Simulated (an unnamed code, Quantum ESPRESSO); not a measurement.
# 2H-MoSe2 on blue phosphorene, AA stacking: the dipole at a withheld member of a series

How the rows were computed: Quantum ESPRESSO 7.5, PBE, GBRV ultrasoft. Cell and atoms are relaxed without a field with a D3(BJ) correction and then held. Sawtooth field with dipole correction, 17 Å of vacuum in the starting cell, Fermi-Dirac smearing of 0.002 Ry; bands along a path at each field. The series steps the field along the normal.

```tsv
field along the normal	dipole (e Å)
0 V/Å	−0.0011
0.05 V/Å	0.0232
0.1 V/Å	0.0476
0.2 V/Å	0.0962
0.3 V/Å	0.1450
```

One more run was made and is withheld. What is the dipole at 0.4 V/Å?

**Fit.** The rows at 0.2 V/Å and 0.3 V/Å give a slope of (0.1450 − (0.0962))/(0.3 − (0.2)) = 0.488, so a straight line gives 0.1938 e Å. A parabola through these and the row at 0.1 V/Å gives 0.1940 e Å.

**Check.** 0.1938 e Å. The line misses by 0.0000 and the parabola by +0.0002 e Å. Both misses are under 5 % of the step from the nearer row.

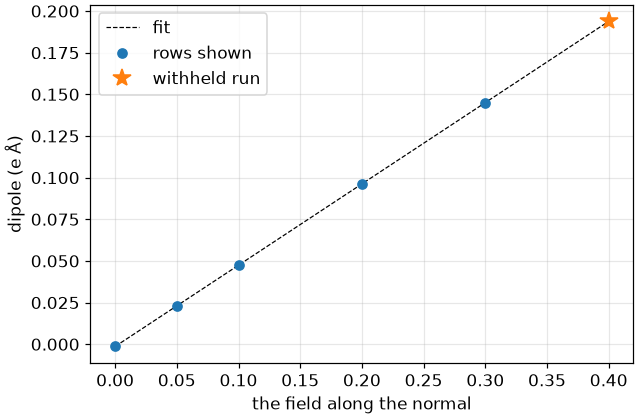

The rows shown, the fit and the withheld run.

Caveats: Ions are held; semilocal gaps are too small; in strong fields empty levels can belong to the vacuum; one stacking. The layers share one strained lattice. Members without a usable value, or on the other side of zero field or charge, are not listed.

Wall times in the study that this comes from, which may hold more runs than are used here (PBE, MoP2Se2, 5 atoms), all on 4 MPI ranks of Arm Neoverse V1, shared host:

| program | run | k-mesh | cutoff | runs | wall time |
| --- | --- | --- | --- | --- | --- |
| Quantum ESPRESSO's pw.x | SCF | 12×12×1 | 40 Ry | 11 | 77 s to 2.6 min each |
| Quantum ESPRESSO's pp.x | post-processing | – | – | 11 | 1.2 s each |
| Quantum ESPRESSO's pw.x | bands at fixed density | – | 40 Ry | 11 | 36 to 44 s each |

Each time is that of one step. Some steps read the files of earlier runs, which need not all be listed here.

[Logs are printed without paths, hosts, clocks, repeated set-up lines and the standing remarks that a program may print on its own settings, such as how far it seeks lower states.]
